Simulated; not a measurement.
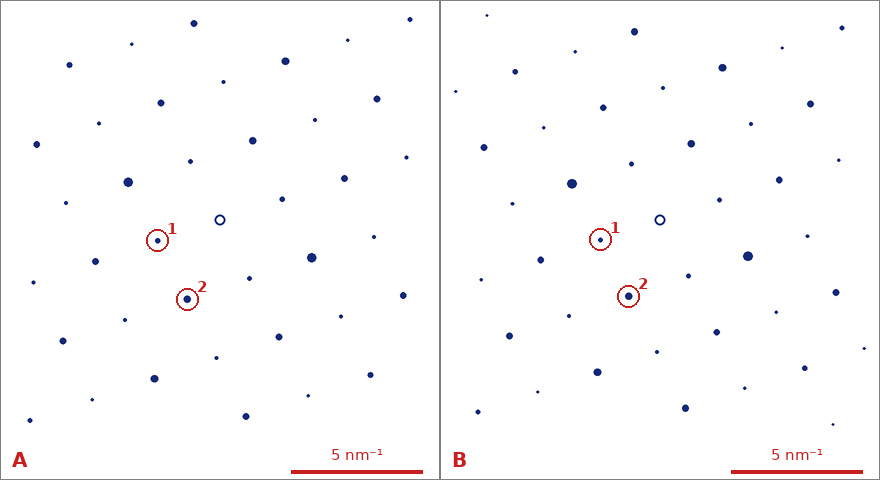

Kinematic electron diffraction patterns (120 kV, B = 0.5 Å², same scale) along [111] of the run's own cell, for the start and the end of one relaxation of CaTl2H2 with the program, DFT PBE, scalar-relativistic, plane waves, PAW. k mesh 12×12×12. The start is a generated model structure, and the relaxation ends in the nearest stationary point of its symmetry, not necessarily the ground state. Spot 1 is 0 -1 1 and spot 2 is 1 -1 0 in both.

Start structure:

```
Ca Tl H
1.0
    -2.14917    2.14917    5.28032
     2.14917   -2.14917    5.28032
     2.14917    2.14917   -5.28032
Ca Tl H
1 2 2
Direct
  0.00000 0.00000 0.00000
  0.75000 0.25000 0.50000
  0.25000 0.75000 0.50000
  0.38800 0.38800 0.00000
  0.61200 0.61200 0.00000
```

### Which pattern belongs to the start structure, and which to the relaxed one?

A is the start: its cell gives d(1) = 3.981 Å, d(2) = 3.039 Å and an angle of 49.1°. B is the relaxed structure, with d(1) = 4.154 Å (+4.3 %), d(2) = 3.176 Å (+4.5 %) and 49.1°.

### Summarise the relaxation behind the change.

The volume changed by +13.1 % to 22.06 Å³ an atom; with the mean shift removed, the atoms moved by up to 0.84 Å relative to the cell; the space group stayed I4/mmm (No. 139); the free energy fell by 380 meV an atom. Relaxed cell: a = 6.324 Å, b = 6.324 Å, c = 6.324 Å, α = 138.40°, β = 138.40°, γ = 60.29°.

Cost: the PBE cell relaxation behind this (5 atoms in its input) took 3.5 min of wall time on one thread of Arm Neoverse V2, with a peak memory of 0.6 GiB. The command was `dft run input.yaml --threads 1 --pin off --max-ram 2560MiB --backend cpu --events-out ev --progress --plain --runs-dir out`. The host was shared with other jobs. The program was a development build.
